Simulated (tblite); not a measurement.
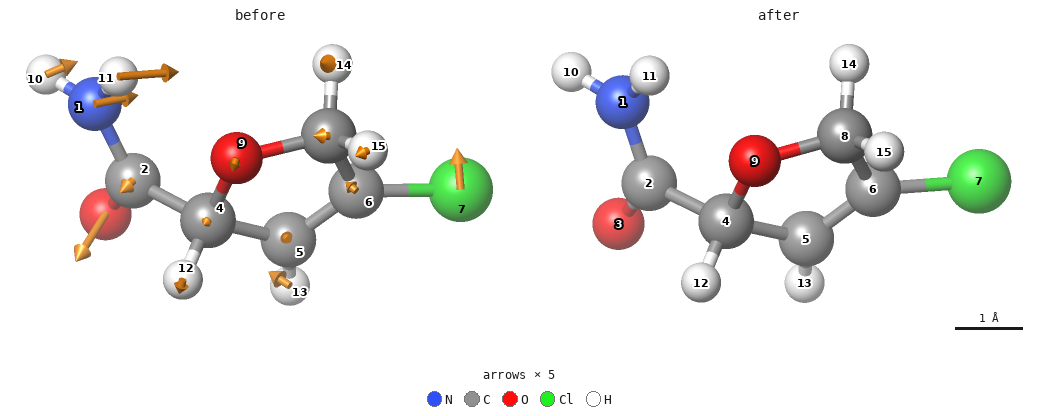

The structure of C5H6ClNO2 before (left) and after (right) a relaxation, at one scale. The orange arrows give the displacements, magnified 5 times.

Style: ball-and-stick. Shown from a free direction.

Computed with GFN2-xTB geometry optimisation, gas phase in tblite 0.8.0. 

Question: Summarise the run.

Answer: The energy falls by 2.79 kcal/mol in 66 geometry steps. The atom that moves furthest after the best rigid fit is O3 (0.21 Å). Largest moves by element: O 0.21 Å, H 0.21 Å, N 0.15 Å, Cl 0.13 Å, C 0.06 Å. Among the contacts that change: N1–C2 1.379 → 1.342 Å, C4–O9 1.460 → 1.426 Å, C8–O9 1.444 → 1.417 Å, C4–C5 1.478 → 1.497 Å. Among the angles between lasting bonds that change: N1–C2–O3 120.7° → 125.0°, C6–C5–H13 126.0° → 129.2°, O3–C2–C4 124.4° → 121.8°. The run took 1.6 s on 1 thread of Intel(R) Xeon(R) Processor @ 2.50GHz, with other jobs on the host.
